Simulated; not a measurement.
A series of calculations on BH2OCl3

**1. Relaxation**

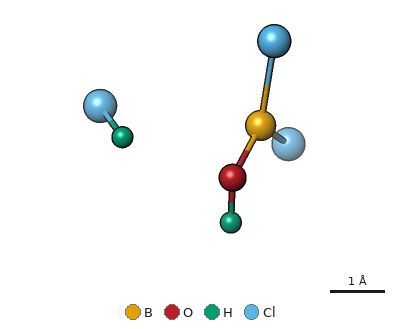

Starting structure of BH2OCl3. The picture is a ball-and-stick view, seen at a tilt.

The run was meant to prepare an end point of a later path (reaction) calculation, from a guessed geometry; whether the relaxed structure still is that end point isn't judged here.

Level of theory: RHF/cc-pVDZ.

The input:
```yaml
crystal:
  periodic: [false, false, false]
  atoms:
    - { symbol: B, position_ang: [-0.065647, -0.2574, 0.048878] }
    - { symbol: O, position_ang: [-0.062987, -0.385401, 1.412853] }
    - { symbol: H, position_ang: [-0.935186, -0.396152, 1.784491] }
    - { symbol: Cl, position_ang: [1.469505, -0.362665, -0.797283] }
    - { symbol: Cl, position_ang: [-1.583115, -0.115932, -0.846025] }
    - { symbol: Cl, position_ang: [0.314668, 2.652161, 0.968678] }
    - { symbol: H, position_ang: [0.665662, 1.672587, 1.782908] }
basis:
  gaussian: { orbitals: cc-pVDZ }
hamiltonian:
  xc: hf
relax:
  f_tol: 0.03
  max_steps: 50
```

Run as
```bash
dft run input.yaml --threads 1 --pin off --max-ram 2048MiB --backend cpu --events-out ev --progress --plain --runs-dir out
```

Question: Where does the relaxation end?

Answer: After 24 accepted moves (31 points after the start) the energy has fallen by 26.5 kJ/mol. Largest force component: 1.2 eV/Å at the start, 0.023 eV/Å at the end. The line search rejected the trial steps at points 6, 9, 13, 16, 20, 23, 30 of the run, counted from 0. The forces were under the threshold at step 24 (counted from 0), but the run went on from there. The atom that moves furthest after the best rigid fit is Cl5 (1.72 Å). By element the largest moves are Cl 1.72 Å, O 0.93 Å, H 0.71 Å, B 0.39 Å. Some distances before and after: Cl6–H7 1.321 → 1.281 Å, B1–O2 1.370 → 1.338 Å.

The structure at the end:

```xyz
7

B    -0.2327   -0.5227   -0.1855
O    -0.4388    0.2739    0.8701
H    -1.2318    0.0869    1.3555
Cl    1.2073   -0.2718   -1.1595
Cl   -1.3802   -1.8074   -0.5941
Cl    1.1370    3.0274    2.3775
H     0.7420    2.0208    1.6906
```

The end point in the same view:

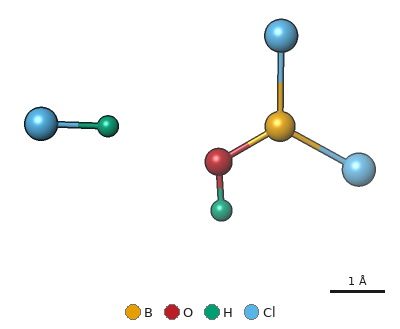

Limits of the set-up: the start holds two separate molecules, 2.2 Å apart at their closest, whose relative position is a soft coordinate and is computed without a dispersion correction; Hartree-Fock leaves out electron correlation.

**2. Relaxation**

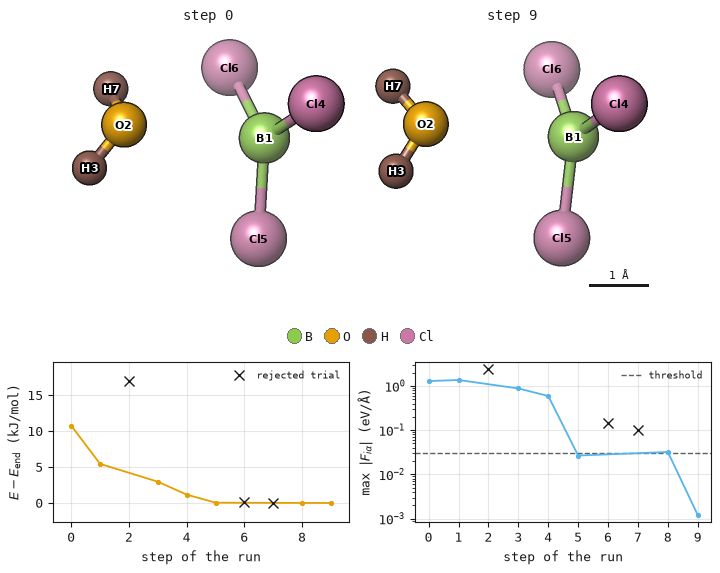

First and last geometry of a relaxation of BH$_{2}$OCl$_{3}$, with the history of the run. A ball-and-stick model, seen at a tilt.

The run was meant to prepare an end point of a later path (reaction) calculation, from a guessed geometry; whether the relaxed structure still is that end point isn't judged here.

The calculation used RHF/cc-pVDZ. Settings: no spin polarisation; force threshold 0.03 eV/Å; at most 50 steps.

Q: Did the run converge, and what did it change?

A: It converged. The largest move after the best rigid fit is that of H7, 0.44 Å. Largest moves by element: H 0.44 Å, Cl 0.33 Å, B 0.12 Å, O 0.08 Å. Among the contacts that change: B1–Cl6 1.825 → 1.760 Å, O2–H7 0.970 → 0.947 Å, B1–Cl5 1.752 → 1.760 Å, B1–Cl4 1.745 → 1.752 Å. After 6 accepted moves (9 points after the start) the energy has fallen by 10.8 kJ/mol. Largest force component: 1.3 eV/Å at the start, 0.0012 eV/Å at the end. The line search rejected the trial steps at points 2, 6, 7 of the run, counted from 0. The forces were under the threshold at step 5 (counted from 0), but the run went on from there.

Limits of the set-up: the start holds two separate molecules, 2.6 Å apart at their closest, whose relative position is a soft coordinate and is computed without a dispersion correction; Hartree-Fock leaves out electron correlation.

**3. Path**

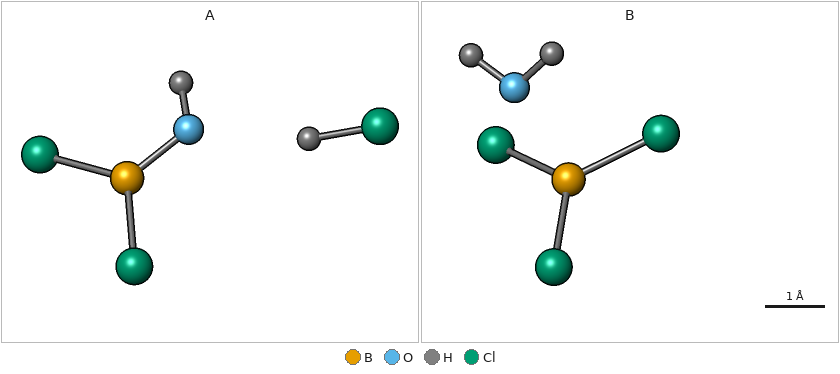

The two relaxed end points of a path for BH2OCl3, made up at the start of BHOCl2 and HCl. A ball-and-stick model, seen from a free direction.

Theory: RHF/cc-pVDZ.

Settings: 7 movable images; climbing image; force threshold 0.05 eV/Å; iteration limit 42.

Start:
```xyz
7

B    -0.2083   -0.5457   -0.1645
O    -0.4552    0.2917    0.8501
H    -1.2788    0.1392    1.2948
Cl    1.2906   -0.3606   -1.0613
Cl   -1.3609   -1.8184   -0.5952
Cl    1.0973    3.0611    2.3525
H     0.7182    2.0400    1.6782
```

End:
```xyz
7

B     0.2937    0.4615   -0.5890
O    -0.2132    0.1614    2.0693
H    -1.0679   -0.1842    2.2865
Cl    1.6929   -0.5925   -0.5608
Cl   -1.2843   -0.1835   -1.0271
Cl    0.5007    2.2015   -0.4202
H    -0.1189    0.9431    2.5958
```

Question: What barrier does the band find between them, and by what path?

Answer: Forward barrier 1.84 eV, backward barrier 1.10 eV, with image 5 at the top; the reaction energy is +0.74 eV. Breaking: B1–O2 (1.34 → 1.48 at the top → 2.72 Å), Cl6–H7 (1.28 → 1.68 at the top → 3.33 Å). Forming: B1–Cl6 (4.59 → 2.48 at the top → 1.76 Å), O2–H7 (2.26 → 1.10 at the top → 0.95 Å). The band is converged. At the top, the vibrational analysis gives one imaginary mode (944i cm⁻¹), as a transition state must have.

Energies of the converged images:

```
image  path (Å)  E (eV)
    0      0.00   0.000
    1      0.79   0.009
    2      1.58   0.031
    3      2.36   0.072
    4      3.15   0.320
    5      3.94   1.840
    6      4.71   0.776
    7      5.49   0.765
    8      6.26   0.736
```

The geometry at the top of the path:

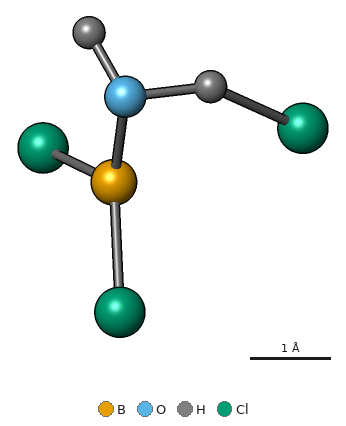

Limits of the set-up: the start holds two separate molecules, 2.3 Å apart at their closest, whose relative position is a soft coordinate and is computed without a dispersion correction; Hartree-Fock leaves out electron correlation.

Cost: 6.7 min on 1 thread of Intel(R) Xeon(R) Platinum 8259CL CPU @ 2.50GHz (Skylake/Cascade Lake) (shared host), peak memory 0.22 GiB.
